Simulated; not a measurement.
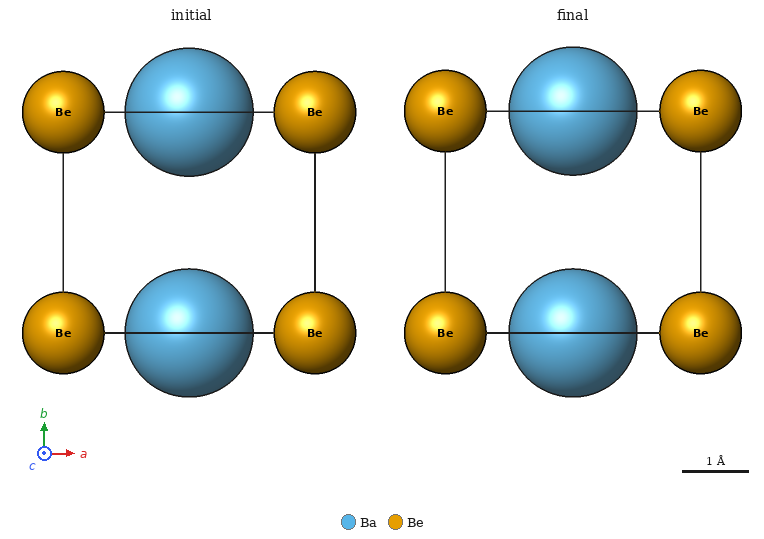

The structure of crystalline BaBe (a generated structure, set up in Pmmm) before (left) and after (right) a relaxation, at one scale.

A spheres-only model of the cell of the calculation, seen along the c axis.

Case: cell and atoms relaxed tightly for response.

Level of theory: DFT PBE+D3(BJ), scalar-relativistic, plane waves, PAW. Set-up: plane-wave cutoff 420 eV; k-point mesh 12 × 12 × 8; occupations fermi dirac; smearing width 0.15 eV; no spin polarisation; cell and atoms relaxed; force threshold 0.001 eV/Å; at most 60 steps.

Q: Summarise the run.

A: No atom moves by more than 0.005 Å relative to the cell. The drawn cell changes as follows: a 3.867 → 3.925 Å (+1.5 %), b 3.393 → 3.410 Å (+0.5 %), c 4.921 → 4.895 Å (−0.5 %); the volume changes by +1.5 %. Near-neighbour distances that change, for instance: Ba–Ba 3.393 → 3.410 Å, Ba–Be 3.129 → 3.137 Å. The space group stays Pmmm (No. 47). Over 4 accepted moves (5 points after the start) the energy falls by 0.8 meV per cell of the calculation. All forces vanish by symmetry, so only the cell relaxes. The pressure goes from 0.14 to 0.00 GPa. The SCF was repeated once at an unchanged geometry on a basis and grid sized afresh for the cell, which shifted the energy by less than 0.05 meV per cell of the calculation at most. The run took of the order of 100 core-seconds on a shared host.
